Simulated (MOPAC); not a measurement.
## Run report: C$_{2}$H$_{9}$BSi (charge +1), geometry relaxation (part 1 of 3)

- system: C$_{2}$H$_{9}$BSi, charge +1, multiplicity 2
- method: PM6-DH2X, unrestricted, dispersion DH2X (MOPAC 23.2.5)

The geometry was optimised with PM6-DH2X.

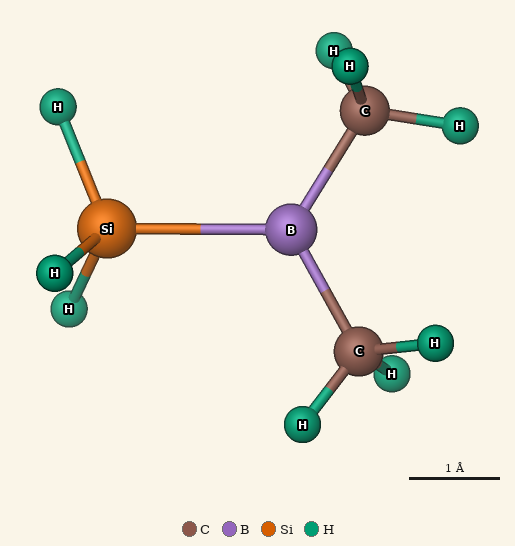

Figure 1. The starting structure (ball-and-stick view, seen at a tilt). Bond lengths as drawn: B–C 1.57 Å, B–Si 2.07 Å, C–H 1.09 to 1.10 Å and H–Si 1.49 to 1.50 Å.

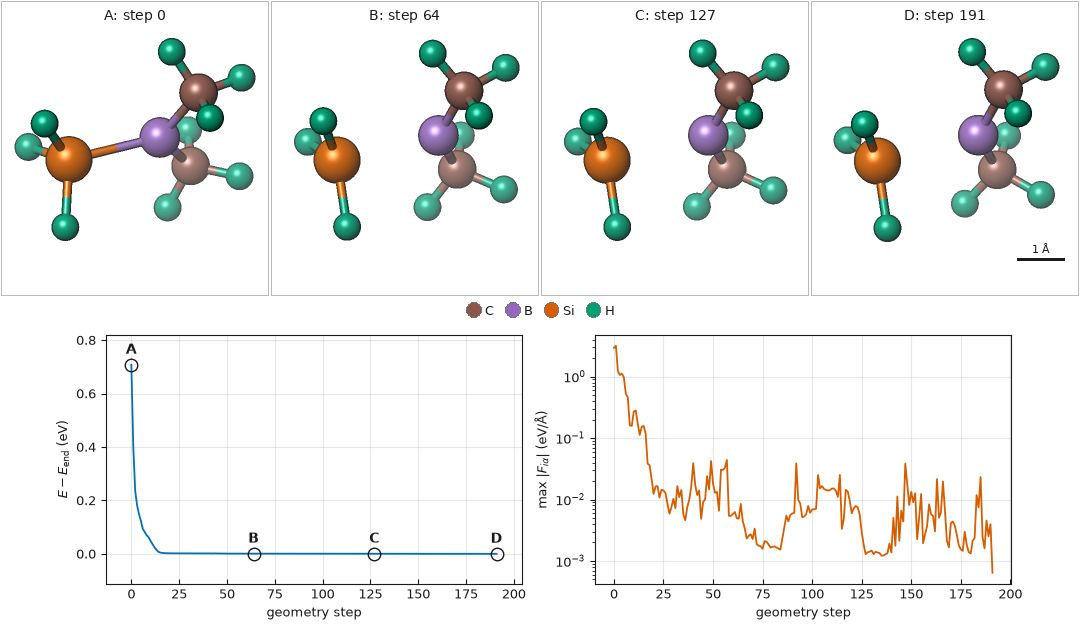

Figure 2. Frames of the relaxation (ball-and-stick view, seen at a tilt) above the curves, on which the letters mark them (steps are counted from 0).

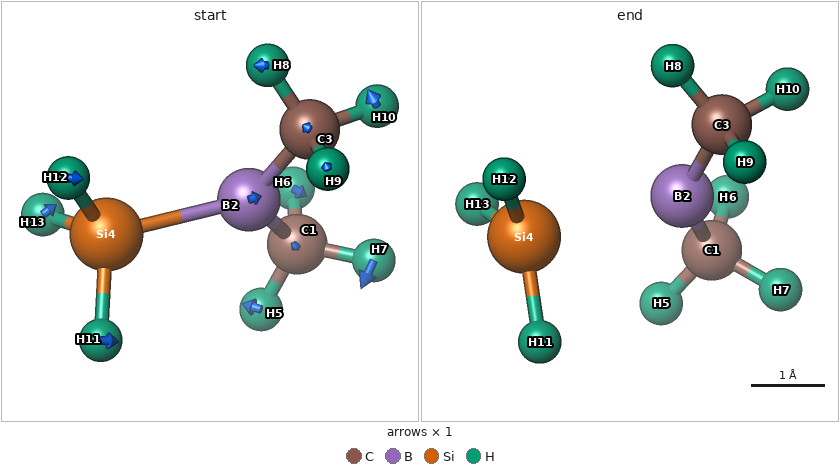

Figure 3. Before (left) and after (right) the relaxation, at one scale (ball-and-stick view, seen at a tilt). The blue arrows give the displacements, at true length. The largest move after the best rigid fit is that of H7, 0.44 Å. Largest moves by element: H 0.44 Å, B 0.20 Å, C 0.14 Å, Si 0.06 Å. Distances before and after: B2–Si4 2.070 → 2.314 Å, C1–B2 1.568 → 1.524 Å, B2–C3 1.568 → 1.526 Å, Si4–H11 1.495 → 1.476 Å. Among the angles that change: C1–B2–C3 119.2° → 141.3°, H11–Si4–H13 108.9° → 118.0°, H11–Si4–H12 108.3° → 116.7°. After 191 geometry steps the energy has fallen by 0.708 eV. The largest force component goes from 2.9 to 0.00064 eV/Å. (Atoms are counted from 1 in the order of the input.)

The input that produced these results follows, with the program's output.

## Input (mol.mop)
```
CYCLES=300 UHF GNORM=0.05 CHARGE=1 DISP PM6-DH2X AUX(PRECISION=6) THREADS=1
job C2H9BSi

C     -0.012836 +1     1.497904 +1    -0.695181 +1
B      0.102699 +1     0.135151 +1     0.070812 +1
C      1.109182 +1     0.013568 +1     1.266852 +1
Si    -1.070298 +1    -1.466767 +1    -0.513703 +1
H     -0.445069 +1     1.406208 +1    -1.691197 +1
H     -0.665534 +1     2.140955 +1    -0.092317 +1
H      0.960052 +1     1.986460 +1    -0.774556 +1
H      0.651428 +1    -0.487682 +1     2.121963 +1
H      1.950204 +1    -0.602471 +1     0.928585 +1
H      1.496188 +1     0.979990 +1     1.589366 +1
H     -0.654851 +1    -1.898722 +1    -1.883722 +1
H     -0.945706 +1    -2.637069 +1     0.406211 +1
H     -2.505844 +1    -1.050832 +1    -0.551676 +1
```

Command:
```bash
mopac mol.mop
```

## What the program printed
```
MOPAC v23.2.5
PM6-DH2X CALCULATION RESULTS

 *  PM6-DH2X   - CORRECT DISPERSION, HALOGEN AND HYDROGEN BOND TERMS USING PM6-DH2X
 *  UHF        - UNRESTRICTED HARTREE-FOCK CALCULATION
 *
 *
 *
 *                 CHARGE ON SYSTEM = +1
 *
 *
 *
 *  THREADS=1  - MULTI-THREADING NOT USED
 *  CYCLES=    - DO A MAXIMUM OF 300 STEPS
 *  GNORM      - EXIT WHEN GRADIENT NORM DROPS BELOW 0.050
 *  AUX        - OUTPUT AUXILIARY INFORMATION
 *  DISP       - PRINT DISPERSION AND HYDROGEN BOND ENERGIES
CYCLES=300 UHF GNORM=0.05 CHARGE=1 DISP PM6-DH2X AUX(PRECISION=6) THREADS=1
 job C2H9BSi

   ATOM   CHEMICAL          X               Y               Z
  NUMBER   SYMBOL      (ANGSTROMS)     (ANGSTROMS)     (ANGSTROMS)

     1       C         -0.01283600  *   1.49790400  *  -0.69518100  *
     2       B          0.10269900  *   0.13515100  *   0.07081200  *
     3       C          1.10918200  *   0.01356800  *   1.26685200  *
     4      Si         -1.07029800  *  -1.46676700  *  -0.51370300  *
     5       H         -0.44506900  *   1.40620800  *  -1.69119700  *
     6       H         -0.66553400  *   2.14095500  *  -0.09231700  *
     7       H          0.96005200  *   1.98646000  *  -0.77455600  *
     8       H          0.65142800  *  -0.48768200  *   2.12196300  *
     9       H          1.95020400  *  -0.60247100  *   0.92858500  *
    10       H          1.49618800  *   0.97999000  *   1.58936600  *
    11       H         -0.65485100  *  -1.89872200  *  -1.88372200  *
    12       H         -0.94570600  *  -2.63706900  *   0.40621100  *
    13       H         -2.50584400  *  -1.05083200  *  -0.55167600  *

          CARTESIAN COORDINATES

    NO.       ATOM           X           Y           Z

     1         C         -0.0128      1.4979     -0.6952
     2         B          0.1027      0.1352      0.0708
     3         C          1.1092      0.0136      1.2669
     4        Si         -1.0703     -1.4668     -0.5137
     5         H         -0.4451      1.4062     -1.6912
     6         H         -0.6655      2.1410     -0.0923
     7         H          0.9601      1.9865     -0.7746
     8         H          0.6514     -0.4877      2.1220
     9         H          1.9502     -0.6025      0.9286
    10         H          1.4962      0.9800      1.5894
    11         H         -0.6549     -1.8987     -1.8837
    12         H         -0.9457     -2.6371      0.4062
    13         H         -2.5058     -1.0508     -0.5517

           Empirical Formula: C2 H9 B Si  =    13 atoms

      MOLECULAR POINT GROUP   :   C1

          UHF CALCULATION, NO. OF ALPHA ELECTRONS =   12
                           NO. OF BETA  ELECTRONS =   11

          Geometry optimization using EF

          *********************************************
          *                                           *
          *                 WARNING                   *
          *                                           *
          *********************************************

          Dispersion parameters missing for Silicon

          *********************************************
          *                                           *
          *              END OF WARNING               *
          *                                           *
          *********************************************

          DIAGONAL MATRIX USED AS START HESSIAN

 CYCLE:     1 TIME:   0.008 TIME LEFT:  2.00D  GRAD.:   129.835 HEAT:  221.6157
 CYCLE:     2 TIME:   0.008 TIME LEFT:  2.00D  GRAD.:   105.655 HEAT:  214.6112
 CYCLE:     3 TIME:   0.016 TIME LEFT:  2.00D  GRAD.:    63.686 HEAT:  210.7479
 CYCLE:     4 TIME:   0.008 TIME LEFT:  2.00D  GRAD.:    46.147 HEAT:  209.4810
 CYCLE:     5 TIME:   0.008 TIME LEFT:  2.00D  GRAD.:    43.339 HEAT:  208.7188
 CYCLE:     6 TIME:   0.008 TIME LEFT:  2.00D  GRAD.:    42.704 HEAT:  208.1389
 CYCLE:     7 TIME:   0.008 TIME LEFT:  2.00D  GRAD.:    27.651 HEAT:  207.4431
 CYCLE:     8 TIME:   0.000 TIME LEFT:  2.00D  GRAD.:    21.836 HEAT:  207.1818
 CYCLE:     9 TIME:   0.008 TIME LEFT:  2.00D  GRAD.:     8.365 HEAT:  206.9024
 CYCLE:    10 TIME:   0.008 TIME LEFT:  2.00D  GRAD.:     9.323 HEAT:  206.7356
[... 172 lines of further cycles ...]
 CYCLE:   183 TIME:   0.008 TIME LEFT:  2.00D  GRAD.:     0.164 HEAT:  205.2956
 CYCLE:   184 TIME:   0.008 TIME LEFT:  2.00D  GRAD.:     0.476 HEAT:  205.2963
 CYCLE:   185 TIME:   0.000 TIME LEFT:  2.00D  GRAD.:     0.294 HEAT:  205.2958
 CYCLE:   186 TIME:   0.016 TIME LEFT:  2.00D  GRAD.:     1.089 HEAT:  205.2984
 CYCLE:   187 TIME:   0.000 TIME LEFT:  2.00D  GRAD.:     0.143 HEAT:  205.2951
 CYCLE:   188 TIME:   0.008 TIME LEFT:  2.00D  GRAD.:     0.116 HEAT:  205.2951
 CYCLE:   189 TIME:   0.008 TIME LEFT:  2.00D  GRAD.:     0.288 HEAT:  205.2950
 CYCLE:   190 TIME:   0.000 TIME LEFT:  2.00D  GRAD.:     0.162 HEAT:  205.2950
 CYCLE:   191 TIME:   0.008 TIME LEFT:  2.00D  GRAD.:     0.235 HEAT:  205.2950
 CYCLE:   192 TIME:   0.008 TIME LEFT:  2.00D  GRAD.:     0.042 HEAT:  205.2949

     GRADIENT =  0.04229 IS LESS THAN CUTOFF =  0.05000

 -------------------------------------------------------------------------------
 CYCLES=300 UHF GNORM=0.05 CHARGE=1 DISP PM6-DH2X AUX(PRECISION=6) THREADS=1
 job C2H9BSi

     GEOMETRY OPTIMISED USING EIGENVECTOR FOLLOWING (EF).
     SCF FIELD WAS ACHIEVED

                              PM6-DH2X CALCULATION

          FINAL HEAT OF FORMATION =        205.29495 KCAL/MOL =     858.95407 KJ/MOL

          TOTAL ENERGY            =     -11216.79035 KCAL/MOL = ELECTRONIC ENERGY + CORE-CORE REPULSION
          ENERGY OF ATOMS         =      11422.59661 KCAL/MOL
                              SUM =        205.80627 KCAL/MOL
          DISPERSION ENERGY       =         -0.51132 KCAL/MOL
                              SUM =        205.29495 KCAL/MOL = FINAL HEAT OF FORMATION

          TOTAL ENERGY            =       -486.40607 EV
          ELECTRONIC ENERGY       =      -1823.05039 EV
          CORE-CORE REPULSION     =       1336.64432 EV
          COSMO AREA              =        136.74 SQUARE ANGSTROMS
          COSMO VOLUME            =        129.49 CUBIC ANGSTROMS

          GRADIENT NORM           =          0.04229          =       0.01173 PER ATOM
          IONIZATION POTENTIAL    =         12.931976 EV
          ALPHA SOMO LUMO (EV)    =        -12.932 -4.798
          BETA  SOMO LUMO (EV)    =        -16.096 -6.722
          NO. OF ALPHA ELECTRONS  =         12
          NO. OF BETA  ELECTRONS  =         11
          MOLECULAR WEIGHT        =         71.9886         POINT GROUP:  C1

          MOLECULAR DIMENSIONS (Angstroms)

            Atom       Atom       Distance
            H    12    H     7     4.98280
            H    10    H    11     4.59705
            H     9    H    13     3.51254

          SCF CALCULATIONS        =        208

          WALL-CLOCK TIME         =      1.148 SECONDS
          COMPUTATION TIME        =      0.959 SECONDS

   ATOM   CHEMICAL          X               Y               Z
  NUMBER   SYMBOL      (ANGSTROMS)     (ANGSTROMS)     (ANGSTROMS)

     1       C         -0.08224542  *   1.48952460  *  -0.78660594  *
     2       B          0.20513866  *   0.30523364  *   0.12882623  *
     3       C          1.06232327  *  -0.09415071  *   1.32616444  *
     4      Si         -1.07154071  *  -1.50787978  *  -0.53306533  *
     5       H         -0.74712396  *   1.34080707  *  -1.64727844  *
     6       H         -0.52176151  *   2.30846878  *  -0.18604846  *
     7       H          0.87619383  *   1.86814094  *  -1.19040070  *
     8       H          0.55870332  *  -0.68038854  *   2.10848473  *
     9       H          1.95019938  *  -0.67142202  *   1.01556290  *
    10       H          1.43834404  *   0.82323365  *   1.81877741  *
    11       H         -0.52449189  *  -1.64091663  *  -1.89713342  *
    12       H         -0.71716521  *  -2.56634135  *   0.42975951  *
    13       H         -2.39957776  *  -0.88396531  *  -0.37599657  *

                             CARTESIAN COORDINATES

   1    C       -0.082245422     1.489524595    -0.786605943
   2    B        0.205138655     0.305233643     0.128826227
   3    C        1.062323268    -0.094150708     1.326164439
   4   Si       -1.071540712    -1.507879783    -0.533065326
   5    H       -0.747123962     1.340807067    -1.647278439
   6    H       -0.521761514     2.308468775    -0.186048463
   7    H        0.876193827     1.868140937    -1.190400701
   8    H        0.558703319    -0.680388544     2.108484726
   9    H        1.950199377    -0.671422019     1.015562898
  10    H        1.438344043     0.823233650     1.818777414
  11    H       -0.524491886    -1.640916635    -1.897133423
  12    H       -0.717165214    -2.566341346     0.429759513
  13    H       -2.399577756    -0.883965310    -0.375996569

           Empirical Formula: C2 H9 B Si  =    13 atoms

      MOLECULAR POINT GROUP   :   C1

          ALPHA EIGENVALUES
 -29.84659 -29.29629 -23.21720 -19.92574 -18.96255 -18.83420 -18.27234 -17.99591
 -17.07149 -16.42398 -16.24449 -12.93198  -4.79825  -4.75345  -3.69249  -3.60421
  -3.47877  -3.17512  -3.08645  -2.09269  -0.86793  -0.17233  -0.00268   0.03991
   1.09570   1.13287   1.18133   1.23078   2.24120   2.42635

           BETA EIGENVALUES
 -29.71859 -29.21652 -22.83160 -19.65393 -18.90551 -18.49336 -17.99999 -17.96065
 -16.92350 -16.27486 -16.09602  -6.72187  -4.55154  -4.43779  -3.52468  -3.51213
  -3.40941  -3.08330  -2.99777  -1.86814  -0.68885   0.08747   0.09031   0.24390
   1.12995   1.19395   1.21161   1.27865   2.26383   2.47867

              NET ATOMIC CHARGES AND DIPOLE CONTRIBUTIONS

  ATOM NO.   TYPE          CHARGE      No. of ELECS.   s-Pop       p-Pop       d-Pop
    1          C          -0.666689        4.6667     1.10196     3.56473
    2          B           0.486862        2.5131     1.10298     1.41016
    3          C          -0.673292        4.6733     1.10283     3.57047
    4         Si           0.591865        3.4081     1.24669     1.73885     0.42259
    5          H           0.208853        0.7911     0.79115
    6          H           0.225099        0.7749     0.77490
    7          H           0.225294        0.7747     0.77471
    8          H           0.214176        0.7858     0.78582
    9          H           0.221232        0.7788     0.77877
   10          H           0.224944        0.7751     0.77506
   11          H          -0.018904        1.0189     1.01890
   12          H          -0.021125        1.0211     1.02112
   13          H          -0.018316        1.0183     1.01832
 DIPOLE           X         Y         Z       TOTAL
 POINT-CHG.    -0.491    -0.718    -0.282     0.915
 HYBRID         0.210     0.255     0.115     0.350
 SUM           -0.281    -0.463    -0.167     0.567

          ATOMIC ORBITAL ELECTRON POPULATIONS

     Atom    s        px        py        pz      x^2-y^2     xz        z^2       yz        xy
    1  C   1.10196   1.21198   1.16366   1.18909
    2  B   1.10298   0.35422   0.56005   0.49589
    3  C   1.10283   1.18649   1.21860   1.16537
    4 Si   1.24669   0.57974   0.49737   0.66174   0.06380   0.06205   0.11473   0.09440   0.08762
    5  H   0.79115
    6  H   0.77490
    7  H   0.77471
    8  H   0.78582
    9  H   0.77877
   10  H   0.77506
   11  H   1.01890
   12  H   1.02112
   13  H   1.01832

                    (SZ)    =    0.500000
                    (S**2)  =    0.751167

          ATOMIC ORBITAL SPIN POPULATIONS

    Atom   Total    s     px     py     pz   x^2-y^2  xz     z^2    yz     xy
         Atomic
    1  C  0.0707  0.009  0.000  0.063 -0.001
    2  B  0.4232  0.047  0.117  0.230  0.029
    3  C  0.0740  0.010  0.035  0.001  0.028
    4 Si  0.3334  0.017  0.077  0.130  0.024  0.006  0.006  0.012  0.014  0.046
    5  H  0.0088  0.009
    6  H  0.0034  0.003
    7  H  0.0073  0.007
    8  H  0.0032  0.003
    9  H -0.0031 -0.003
   10  H  0.0207  0.021
   11  H  0.0217  0.022
   12  H  0.0153  0.015
   13  H  0.0214  0.021

 *                    *
 * JOB ENDED NORMALLY *
 *                    *

 TOTAL JOB TIME:             1.15 SECONDS

 == MOPAC DONE ==
```

## Trajectory as extended XYZ (Å, eV, eV/Å), 37 of the 192 frames kept, from step=0 to step=191
```
13
Properties=species:S:1:pos:R:3:forces:R:3 step=0 energy=9.61017
C    -0.0128    1.4979   -0.6952   -0.8978  -1.4713  -0.0927
B     0.1027    0.1352    0.0708    2.1286   2.9369   0.9970
C     1.1092    0.0136    1.2669   -1.1027  -1.2869  -0.8004
Si   -1.0703   -1.4668   -0.5137   -1.7221  -2.3087  -0.8990
H    -0.4451    1.4062   -1.6912   -0.0451   0.3111  -0.3037
H    -0.6655    2.1410   -0.0923   -0.1299   0.1924   0.0594
H     0.9601    1.9865   -0.7746    0.2714  -0.0376  -0.0298
H     0.6514   -0.4877    2.1220    0.1300  -0.0341   0.3721
H     1.9502   -0.6025    0.9286    0.2893  -0.0695   0.1073
H     1.4962    0.9800    1.5894   -0.0495   0.2778  -0.0226
H    -0.6549   -1.8987   -1.8837    0.3782   0.5048   0.2250
H    -0.9457   -2.6371    0.4062    0.3563   0.4955   0.1779
H    -2.5058   -1.0508   -0.5517    0.3935   0.4896   0.2095
13
Properties=species:S:1:pos:R:3:forces:R:3 step=5 energy=9.02576
C    -0.0398    1.5038   -0.7275    0.0676   0.9679   0.5274
B     0.1893    0.2778    0.1116    0.1748  -0.5758   0.3773
C     1.1150   -0.0271    1.2876   -0.0334   0.3959   0.3093
Si   -1.1422   -1.5806   -0.5650   -0.0214  -0.1835   0.1631
H    -0.4530    1.4458   -1.7108   -0.3347  -0.0549  -0.5596
H    -0.6815    2.2002   -0.1034    0.2633  -0.2958  -0.4367
H     0.9612    2.0037   -0.8223   -0.2954  -0.0665  -0.0720
H     0.6766   -0.5033    2.1812    0.0472  -0.0181  -0.2045
H     1.9818   -0.6202    0.9710    0.0559  -0.0985   0.0440
H     1.5081    0.9736    1.6387   -0.1271  -0.5177  -0.1012
H    -0.6049   -1.8371   -1.9238    0.0720   0.0758   0.1632
H    -0.8981   -2.6034    0.4946    0.1115   0.2235  -0.2065
H    -2.4805   -0.9688   -0.4952    0.0198   0.1477  -0.0039
```
